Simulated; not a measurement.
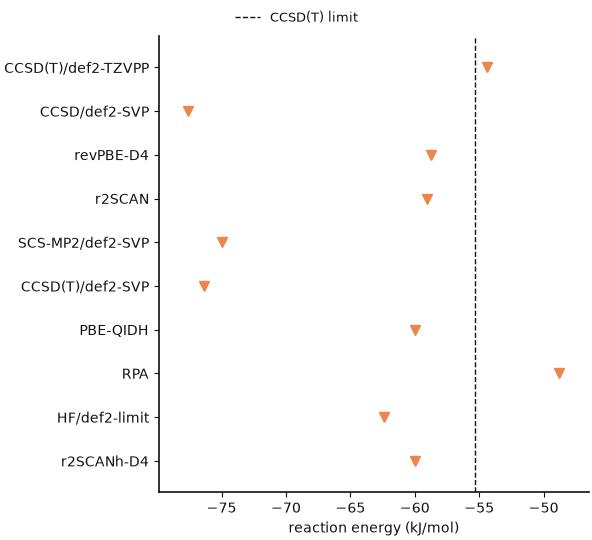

Electronic reaction energy of BH₂TeCl (ClB[TeH]) + C₂H₈OSi (CCO[SiH3]) → C₂H₆BClO (CCOBCl) + SiH₄Te ([SiH3][TeH]) (SMILES in brackets) at several levels (functionals in def2-TZVPP unless a basis is named), isolated molecules at PBE0-D4 triple-zeta geometries, minima by their frequencies, no zero-point or thermal terms. The line is frozen-core CCSD(T) at the basis limit (MP2 extrapolated from triple and quadruple zeta, plus CCSD(T) less MP2 in a smaller set). PBE-QIDH and RPA hold a correlation term that converges slowly with the basis, so part of the distance to the limit is basis error. No dispersion term is added to r2SCAN and PBE-QIDH. The distance of CCSD(T)/def2-TZVPP, CCSD/def2-SVP, SCS-MP2/def2-SVP and CCSD(T)/def2-SVP to the limit includes basis error. Core potentials past Kr.

**What do zero-point energy and temperature add?**

Zero-point change 1.0 kJ/mol; at 298.15 K and 1 bar the CCSD(T) limit plus thermal terms gives an enthalpy of reaction of −53.9 and a free energy of −53.8 kJ/mol (harmonic PBE0-D4 modes, ideal gas).

**What range do the values span, the line included?**

From −77.6 kJ/mol (CCSD/def2-SVP) to −48.8 kJ/mol (RPA).

Known limits of this run: outer-core shells are correlated without core-valence functions, which makes the correlated values less sure; spin-orbit coupling is left out, and with Te it can shift these values; one conformer of each flexible molecule.
